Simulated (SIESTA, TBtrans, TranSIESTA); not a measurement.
# CO in line between two Bi chains: electron transport, part 3 of 3

Aim: how much does the transmission of CO in line between two Bi chains hang on the level of theory, and what does each level cost? The current runs along the third cell vector; the first and last atoms are layers of the leads.

SIESTA 5.4.2, TranSIESTA 5.4.2 and TBtrans 5.4.2; PBE, numerical atomic orbitals (DZP), PseudoDojo norm-conserving files converted to PSML; other levels are named step by step (the session's first sound run).

So far, transmission at the Fermi level: step 4 (transmission at zero bias, case PBE, DZP) 1.63; step 6 (case basis TZP) 1.62; step 8 (LDA PseudoDojo norm-conserving, case functional LDA) 1.65.

### Step 10. Transmission at zero bias, case basis SZP

This step: PBE, numerical atomic orbitals (SZP), PseudoDojo norm-conserving files converted to PSML; open system by non-equilibrium Green functions (TBtrans 5.4.2).

TBT.fdf reads:

```
TS.Voltage 0 eV
%block TBT.k
  1 0 0 0.0
  0 1 0 0.0
  0 0 1 0.0
%endblock TBT.k
%block TBT.Contour.line
  from -2.0125 eV to 2.0125 eV
  delta 0.025 eV
  method mid-rule
%endblock TBT.Contour.line
TBT.T.Bulk true
TBT.DOS.Gf true
TBT.T.Eig 3
TBT.Elecs.Eta 0.0001 eV
TBT.DOS.A true
TBT.Current.Orb true
%include DEV.fdf
```

The run is started by

```bash
OMP_NUM_THREADS=1 mpirun -n 2 tbtrans TBT.fdf > szp.tbt0.out
```

Log:

```text
[set-up: chosen lines alone; mixer, timer, moment and ruler lines and repeats of a warning are left out throughout]
                           *  WELCOME TO TBtrans  *
reinit: Reading from file TBT.fdf
reinit: System Label: DEV
tbt: Number of transport k-points = 1
tbt: Electronic temperature (reference)             =  300.0000 K
tbt: No applied bias
tbt:           >> Electrodes <<
tbt: >> Left
tbt:   Chemical shift                               =    0.000000 eV
tbt:   Electronic temperature                       =  300.000000 K
[...]
tbt:   Chemical shift                               =    0.000000 eV
tbt:   Electronic temperature                       =  300.000000 K
tbt:   Electrode self-energy imaginary Eta          =  0.1000E-03 eV
ts:              >> TBtrans contour <<
 Left principal cell is perfect!
 Right principal cell is perfect!
Region (6): [A]-device
  [ 4 -- 9 ]
  [ 1 -- 3 ]
  [ 4 -- 5 ]
  [ 10 -- 12 ]
  [ 8 -- 9 ]
Region (3): [TRI] device region
tbt: [memory] sum of electrode and sparse: 523.602 kB
tbt: Estimated file size of DEV.TBT.nc: 2.776 MB
[...]
Currents (ensure entire Fermi function window):
Left -> Right, V [V] / I [A]:  0.00000     V /  0.00000     A
Left -> Right, V [V] / P [W]:  0.00000     V /  0.00000     W
```

Elapsed: 2.2 s, on 2 MPI ranks of Arm Neoverse N1, shared host; peak memory 0.2 GiB.

One spin. The transmission by energy, zero at the Fermi level:

```
energy (eV)  transmission
    -2.0000        0.0392
    -1.7500        0.0432
    -1.5000        0.0471
    -1.3000          1.89
    -1.2500          1.88
    -1.0000          1.81
    -0.7500          1.77
    -0.5000          1.75
    -0.2500          1.70
     0.0000          1.63
     0.2500          1.52
     0.5000          1.39
     0.7500          1.23
     1.0000          1.05
     1.2500         0.832
     1.5000         0.565
     1.7500         0.193
     2.0000        0.0938
```

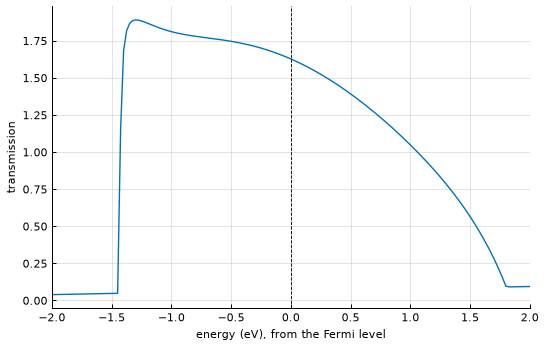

Transmission, plotted against energy.

The conductance is 1.63 G0, within 0.5 % of that of the case PBE, DZP. The largest eigenchannels at the Fermi level pass 0.78, 0.78 and 0.068.

### Step 11. The junction at zero bias, case periodic cell

This step: PBE, numerical atomic orbitals (DZP), PseudoDojo norm-conserving files converted to PSML; periodic run of the junction (SIESTA 5.4.2).

Changed here: periodic cell. A periodic run needs no contour and no self-energies in its cycle; at zero bias it agrees with the open one where the leads screen well.

DEV.fdf reads:

```
SystemLabel DEV
NumberOfAtoms 12
NumberOfSpecies 3
%block ChemicalSpeciesLabel
  1 83 Bi
  2 6 C
  3 8 O
%endblock ChemicalSpeciesLabel
LatticeConstant 1.0 Ang
%block LatticeVectors
  9.000000 0.000000 0.000000
  0.000000 9.000000 0.000000
  0.000000 0.000000 31.234500
%endblock LatticeVectors
AtomicCoordinatesFormat Ang
%block AtomicCoordinatesAndAtomicSpecies
  4.500000 4.500000 1.450000 1
  4.500000 4.500000 4.350000 1
  4.500000 4.500000 7.250000 1
  4.500000 4.500000 10.150000 1
  4.500000 4.500000 13.050000 1
  4.500000 4.500000 15.092300 2
  4.500000 4.500000 16.252300 3
  4.500000 4.500000 18.184500 1
  4.500000 4.500000 21.084500 1
  4.500000 4.500000 23.984500 1
  4.500000 4.500000 26.884500 1
  4.500000 4.500000 29.784500 1
%endblock AtomicCoordinatesAndAtomicSpecies
XC.Functional GGA
XC.Authors PBE
PAO.BasisSize DZP
PAO.EnergyShift 0.01 Ry
PAO.SplitNorm 0.15
Mesh.Cutoff 300 Ry
ElectronicTemperature 300 K
Spin non-polarized
MaxSCFIterations 200
SCF.MustConverge true
SCF.DM.Tolerance 0.0001
SCF.H.Tolerance 0.001 eV
SCF.Mixer.Method Pulay
SCF.Mixer.Weight 0.1
SCF.Mixer.History 10
WriteMullikenPop 1
%block kgrid.MonkhorstPack
  1 0 0 0.0
  0 1 0 0.0
  0 0 5 0.0
%endblock kgrid.MonkhorstPack
%block TS.Elecs
  Left
  Right
%endblock TS.Elecs
%block TS.Elec.Left
  HS ELEC.TSHS
  DM-init bulk
  chemical-potential Left
  semi-inf-direction -A3
  electrode-position 1
  bulk true
  Eta 0.0001 eV
  Out-of-core true
  tbt.Out-of-core false
%endblock TS.Elec.Left
%block TS.Elec.Right
  HS ELEC.TSHS
  DM-init bulk
  chemical-potential Right
  semi-inf-direction +A3
  electrode-position end -1
  bulk true
  Eta 0.0001 eV
  Out-of-core true
  tbt.Out-of-core false
%endblock TS.Elec.Right
%block TS.ChemPots
  Left
  Right
%endblock TS.ChemPots
%block TS.ChemPot.Left
  mu V/2
  contour.eq
    begin
      C-Left
      T-Left
    end
%endblock TS.ChemPot.Left
%block TS.Contour.C-Left
  part circle
  from -50.0 eV + V/2 to -10 kT + V/2
  points 25
  method g-legendre
%endblock TS.Contour.C-Left
%block TS.Contour.T-Left
  part tail
  from prev to inf
  points 10
  method g-fermi
%endblock TS.Contour.T-Left
%block TS.ChemPot.Right
  mu -V/2
  contour.eq
    begin
      C-Right
      T-Right
    end
%endblock TS.ChemPot.Right
%block TS.Contour.C-Right
  part circle
  from -50.0 eV - V/2 to -10 kT - V/2
  points 25
  method g-legendre
%endblock TS.Contour.C-Right
%block TS.Contour.T-Right
  part tail
  from prev to inf
  points 10
  method g-fermi
%endblock TS.Contour.T-Right
TS.Elecs.Neglect.Principal true
TS.Contours.Eq.Pole 2.5 eV
%block TS.Contours.nEq
  neq
%endblock TS.Contours.nEq
%block TS.Contour.nEq.neq
  part line
  from -|V|/2 - 5 kT to |V|/2 + 5 kT
  delta 0.02 eV
  method mid-rule
%endblock TS.Contour.nEq.neq
SaveElectrostaticPotential true
DM.UseSaveDM true
SolutionMethod diagon
TS.HS.Save true
```

The run is started by

```bash
OMP_NUM_THREADS=1 mpirun -n 2 siesta DEV.fdf > periodic.scf0.out
```

Log:

```text
[...]
initatomlists: Number of atoms, orbitals, and projectors:     12   206   201
siesta: k-grid: Number of k-points = 3
Attempting to read DM from file... Failed...
InitMesh: MESH = 96 x 96 x 360 = 3317760
[...]
iscf     Eharris(eV)        E_KS(eV)     FreeEng(eV)     dDmax    Ef(eV) dHmax(eV)
[...]
scf:   13   -22910.409291   -22910.409274   -22910.430115  0.000206 -3.971274  0.005496
   scf:   14   -22910.409219   -22910.409247   -22910.430122  0.000258 -3.970203  0.002280
   scf:   15   -22910.409228   -22910.409238   -22910.430123  0.000102 -3.969786  0.000737
   scf:   16   -22910.409241   -22910.409240   -22910.430124  0.000026 -3.969692  0.000592
[...]
SCF Convergence by DM+H criterion
max |DM_out - DM_in|         :     0.0000258613
max |H_out - H_in|      (eV) :     0.0005920529
SCF cycle converged after 16 iterations
siesta:         Total =  -22910.409240
siesta:         Fermi =      -3.969692
dhscf: Vacuum level (max, mean) =    0.159475    0.079631 eV
Job completed
```

Wall time 52 s (2 MPI ranks); peak memory 0.86 GiB.

Counted from each run's Fermi level, the end layer's on-site energies lie 0.065 eV from those of the bulk electrode, a step that scatters a little. The largest force on an atom between the electrode layers is 7.6 eV/Å, so this geometry lies far from its minimum at this level.

### Step 12. T(E) at 0 V, case periodic cell

This step: PBE, numerical atomic orbitals (DZP), PseudoDojo norm-conserving files converted to PSML; Hamiltonian of the periodic cell between leads' self-energies (TBtrans 5.4.2).

TBT.fdf, as its differences from that of step 10:

```diff
@@ -1,2 +1,3 @@
 TS.Voltage 0 eV
+TBT.HS DEV.TSHS
 %block TBT.k
```

The run is started by

```bash
OMP_NUM_THREADS=1 mpirun -n 2 tbtrans TBT.fdf > periodic.tbt0.out
```

Log:

```text
[set-up: chosen lines alone; mixer, timer, moment and ruler lines and repeats of a warning are left out throughout]
                           *  WELCOME TO TBtrans  *
reinit: Reading from file TBT.fdf
reinit: System Label: DEV
tbt: Number of transport k-points = 1
tbt: Electronic temperature (reference)             =  300.0000 K
tbt: No applied bias
tbt:           >> Electrodes <<
tbt: >> Left
tbt:   Chemical shift                               =    0.000000 eV
tbt:   Electronic temperature                       =  300.000000 K
[...]
tbt:   Chemical shift                               =    0.000000 eV
tbt:   Electronic temperature                       =  300.000000 K
tbt:   Electrode self-energy imaginary Eta          =  0.1000E-03 eV
ts:              >> TBtrans contour <<
 Left principal cell is perfect!
 Right principal cell is perfect!
Region (6): [A]-device
  [ 4 -- 9 ]
  [ 1 -- 3 ]
  [ 4 -- 5 ]
  [ 10 -- 12 ]
  [ 8 -- 9 ]
Region (3): [TRI] device region
tbt: [memory] sum of electrode and sparse: 884.969 kB
tbt: Estimated file size of DEV.TBT.nc: 4.773 MB
[...]
Currents (ensure entire Fermi function window):
Left -> Right, V [V] / I [A]:  0.00000     V /  0.00000     A
Left -> Right, V [V] / P [W]:  0.00000     V /  0.00000     W
```

Elapsed: 3.7 s, on 2 MPI ranks; peak memory 0.2 GiB.

One spin. Table of transmission by energy, zero at the Fermi level:

```
energy (eV)  transmission
    -2.0000        0.0431
    -1.7500        0.0461
    -1.5000        0.0488
    -1.3500          1.98
    -1.2500          1.90
    -1.0000          1.78
    -0.7500          1.78
    -0.5000          1.76
    -0.2500          1.72
     0.0000          1.64
     0.2500          1.53
     0.5000          1.37
     0.7500          1.17
     1.0000         0.955
     1.2500         0.722
     1.5000         0.464
     1.7500         0.147
     2.0000        0.0824
```

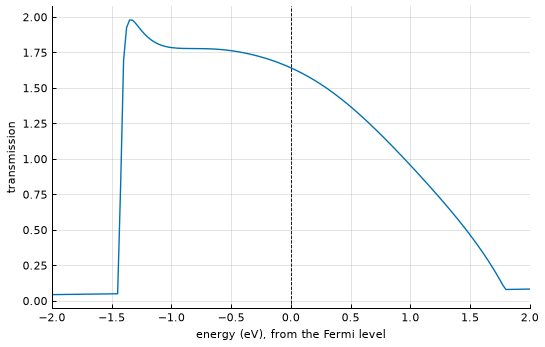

Transmission, plotted against energy.

The conductance is 1.64 G0, 0.83 % over that of the case PBE, DZP. The largest eigenchannels at the Fermi level pass 0.79, 0.79 and 0.061. By hand: Mott's formula S = −(π²k²T/3e) d ln T/dE has the factor 7.33 µV/K × eV at 300 K; T(−0.05 eV) = 1.660 and T(+0.05 eV) = 1.622 give a slope of -0.231 per eV and S ≈ 1.69 µV/K, against 1.70 from the full integral.

### Step 13. Levels compared

This step: transmission of one junction over levels of basis, functional and code, with cost (SIESTA post-processed).

The levels are set side by side. They share one geometry, unless a row names other leads, so they differ by the settings that each row names.

Times from shared hosts. Ladder, by row:

```
         level  program  T at E_F, sum over listed spins  conductance (G0)  r.m.s. of T(E) from the first row  core-minutes, all zero-bias steps
      PBE, DZP  TBtrans                            1.628             1.627                                  0                               2.88
     basis TZP  TBtrans                            1.624             1.623                           0.004889                               3.36
functional LDA  TBtrans                            1.655             1.654                            0.04127                               1.93
     basis SZP  TBtrans                            1.627             1.627                            0.03695                               2.43
 periodic cell  TBtrans                            1.642             1.641                            0.03112                               2.21
```

1e-10 stands for smaller values and for energies where a level's lead has no channel. The transmission by energy, zero at the Fermi level:

```
energy (eV)  PBE, DZP  basis TZP  functional LDA  basis SZP  periodic cell
    -2.0000    0.0390     0.0387          0.0366     0.0392         0.0431
    -1.7500    0.0424     0.0421          0.0400     0.0432         0.0461
    -1.5000    0.0457     0.0453          0.0432     0.0471         0.0488
    -1.3250      1.94       1.94            1.91       1.88           1.98
    -1.3000      1.94       1.94            1.93       1.89           1.96
    -1.2500      1.92       1.92            1.92       1.88           1.90
    -1.0000      1.84       1.83            1.86       1.81           1.78
    -0.7500      1.81       1.80            1.82       1.77           1.78
    -0.5000      1.77       1.76            1.79       1.75           1.76
    -0.2500      1.71       1.71            1.74       1.70           1.72
     0.0000      1.63       1.62            1.65       1.63           1.64
     0.2500      1.51       1.51            1.54       1.52           1.53
     0.5000      1.36       1.36            1.40       1.39           1.37
     0.7500      1.19       1.19            1.22       1.23           1.17
     1.0000     0.993      0.996            1.02       1.05          0.955
     1.2500     0.770      0.772           0.784      0.832          0.722
     1.5000     0.507      0.504           0.503      0.565          0.464
     1.7500     0.159      0.146           0.131      0.193          0.147
     2.0000    0.0848     0.0835          0.0821     0.0938         0.0824
```

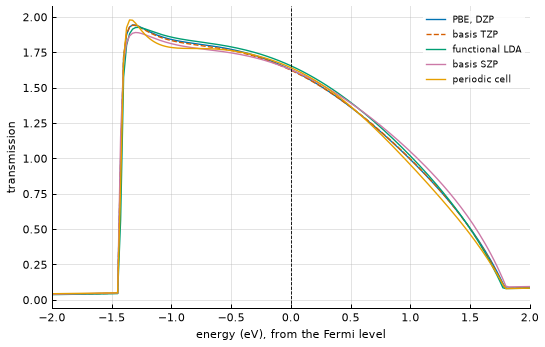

Transmission against energy.

### Step 14. The junction at zero bias: weight = 0.2, history = 3 and mesh = 100

This step: PBE, numerical atomic orbitals (DZP), PseudoDojo norm-conserving files converted to PSML; open system by non-equilibrium Green functions (TranSIESTA 5.4.2).

Changed here: weight 0.2, history 3, mesh cutoff 100 Ry. The mixing changes the road to self-consistency and should leave the result alone.

DEV.fdf, as its differences from that of step 11:

```diff
@@ -34,3 +34,3 @@
 PAO.SplitNorm 0.15
-Mesh.Cutoff 300 Ry
+Mesh.Cutoff 100 Ry
 ElectronicTemperature 300 K
@@ -39,7 +39,9 @@
 SCF.MustConverge true
-SCF.DM.Tolerance 0.0001
-SCF.H.Tolerance 0.001 eV
+SCF.DM.Tolerance 0.002
+SCF.H.Tolerance 0.03 eV
+TS.SCF.DM.Tolerance 0.0001
+TS.SCF.H.Tolerance 2.205e-04 Ry
 SCF.Mixer.Method Pulay
-SCF.Mixer.Weight 0.1
-SCF.Mixer.History 10
+SCF.Mixer.Weight 0.2
+SCF.Mixer.History 3
 WriteMullikenPop 1
@@ -133,3 +135,5 @@
 DM.UseSaveDM true
-SolutionMethod diagon
-TS.HS.Save true
+SolutionMethod transiesta
+TS.Voltage 0 eV
+TS.SCF.dQ.Converge false
+TS.Contours.nEq.Eta 0.005 eV
```

The run is started by

```bash
OMP_NUM_THREADS=1 mpirun -n 2 siesta DEV.fdf > dzp.v0.scf0.out
```

Log:

```text
[...]
initatomlists: Number of atoms, orbitals, and projectors:     12   206   201
siesta: k-grid: Number of k-points = 3
ts: Voltage                                         =    0.0000 Volts
Attempting to read DM, EDM from TSDE file... Failed...
Attempting to read DM from file... Failed...
InitMesh: MESH = 60 x 60 x 192 = 691200
[...]
iscf     Eharris(eV)        E_KS(eV)     FreeEng(eV)     dDmax    Ef(eV) dHmax(eV)
[...]
ts-scf:   30   -26799.474698   -26799.475786   -26799.475786  0.000089 -4.096208  0.003400
[...]
ts-q:    68.996    44.115     0.957    44.115     0.923 -0.891E-02
ts-scf:   33   -26799.475883   -26799.476497   -26799.476497  0.000050 -4.096208  0.002476
[...]
SCF Convergence by DM+H criterion
max |DM_out - DM_in|         :     0.0000498672
max |H_out - H_in|      (eV) :     0.0024762882
     Q(TS) - Q(dev)          :    -0.0089071568
SCF cycle converged after 33 iterations
Total charge                  [Q]  :    159.99109
Excess charge                [dQ]  : -8.90716E-03
siesta:         Total =  -22910.417135
siesta:         Fermi =      -4.096208
dhscf: Vacuum level (max, mean) =    0.046939   -0.051535 eV
Job completed
```

Wall time 36 s (2 MPI ranks); peak memory 0.45 GiB.

The open region is not held to a fixed charge; it ends 0.0089 electron under neutrality, which is small. The largest force on an atom between the electrode layers and over 3 Å from them is 7.9 eV/Å, so this geometry lies far from its minimum at this level.

### Step 15. Transmission at zero bias: weight = 0.2, history = 3 and mesh = 100

This step: PBE, numerical atomic orbitals (DZP), PseudoDojo norm-conserving files converted to PSML; open system by non-equilibrium Green functions (TBtrans 5.4.2).

TBT.fdf, as its differences from that of step 12:

```diff
@@ -1,3 +1,2 @@
 TS.Voltage 0 eV
-TBT.HS DEV.TSHS
 %block TBT.k
```

The run is started by

```bash
OMP_NUM_THREADS=1 mpirun -n 2 tbtrans TBT.fdf > dzp.v0.tbt0.out
```

Log:

```text
[set-up: chosen lines alone; mixer, timer, moment and ruler lines and repeats of a warning are left out throughout]
                           *  WELCOME TO TBtrans  *
reinit: Reading from file TBT.fdf
reinit: System Label: DEV
tbt: Number of transport k-points = 1
tbt: Electronic temperature (reference)             =  300.0000 K
tbt: No applied bias
tbt:           >> Electrodes <<
tbt: >> Left
tbt:   Chemical shift                               =    0.000000 eV
tbt:   Electronic temperature                       =  300.000000 K
[...]
tbt:   Chemical shift                               =    0.000000 eV
tbt:   Electronic temperature                       =  300.000000 K
tbt:   Electrode self-energy imaginary Eta          =  0.1000E-03 eV
ts:              >> TBtrans contour <<
 Left principal cell is perfect!
 Right principal cell is perfect!
Region (6): [A]-device
  [ 4 -- 9 ]
  [ 1 -- 3 ]
  [ 4 -- 5 ]
  [ 10 -- 12 ]
  [ 8 -- 9 ]
Region (3): [TRI] device region
tbt: [memory] sum of electrode and sparse: 884.969 kB
tbt: Estimated file size of DEV.TBT.nc: 4.773 MB
[...]
Currents (ensure entire Fermi function window):
Left -> Right, V [V] / I [A]:  0.00000     V /  0.00000     A
Left -> Right, V [V] / P [W]:  0.00000     V /  0.00000     W
```

Wall time 3.7 s (2 MPI ranks); peak memory 0.2 GiB.

One spin. Table of transmission by energy, zero at the Fermi level:

```
energy (eV)  transmission
    -2.0000        0.0391
    -1.7500        0.0425
    -1.5000        0.0458
    -1.3250          1.94
    -1.2500          1.93
    -1.0000          1.84
    -0.7500          1.81
    -0.5000          1.77
    -0.2500          1.71
     0.0000          1.63
     0.2500          1.51
     0.5000          1.36
     0.7500          1.19
     1.0000         0.993
     1.2500         0.771
     1.5000         0.507
     1.7500         0.158
     2.0000        0.0848
```

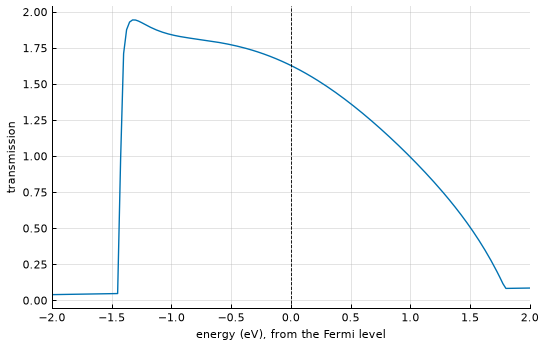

Transmission against energy.

The conductance is 1.63 G0, within 0.5 % of that of the case PBE, DZP. The largest eigenchannels at the Fermi level pass 0.78, 0.78 and 0.063. By hand: Mott's formula S = −(π²k²T/3e) d ln T/dE has the factor 7.33 µV/K × eV at 300 K; T(−0.05 eV) = 1.648 and T(+0.05 eV) = 1.607 give a slope of -0.250 per eV and S ≈ 1.83 µV/K, against 1.83 from the full integral.

### Step 16. What came out

* conductance, PBE, DZP: 1.63 G₀
* conductance, basis TZP: 1.62 G₀
* conductance, functional LDA: 1.65 G₀
* conductance, basis SZP: 1.63 G₀
* conductance, periodic cell: 1.64 G₀
* conductance, weight 0.2, history 3, mesh cutoff 100 Ry, no harm here: 1.63 G₀

**Reading.** The conductance is 1.63 G0 by PBE, DZP and spans 1.62 (basis TZP) to 1.65 G0 (functional LDA) over the 5 levels of the ladder counted here; side tests aren't counted. So the choice hardly matters here. In the case PBE, DZP the junction passes 54 % of what the lead's channels allow. Among rungs that give a conductance the cost spans 1.9 to 3.4 core-minutes on shared hosts, where costs within about 30 % count as alike and the number of cycles enters too; among the ladder's rungs the cheapest within 10 % of the conductance by PBE, DZP is functional LDA, periodic cell or basis SZP, a match at the Fermi level that need not hold over the whole curve. The geometry stands as built, unrelaxed; at zero bias the first case bears forces up to 7.9 eV/Å on atoms away from the electrode layers. The leads are evenly spaced chains of single atoms, an idealisation: real ones can dimerise or buckle, and some carry moments. Spin-orbit coupling is left out. Of the session's 19 records, 5 are not shown: repeated electrode runs and relaxations, cycles of the same form as earlier ones, some side tests of settings, or summaries that rest on unsound runs.

[Logs are printed without paths, hosts, clocks, repeated set-up lines and the standing remarks that a program may print on its own settings, such as how far it seeks lower states.]

[Hosts, paths, dates, database ids (printed as entryN), source tags and the programs' standing remarks are cut or masked in the printed files.]

[The hand estimate by Mott's formula is printed only where it lies within 25 % of the full integral.]
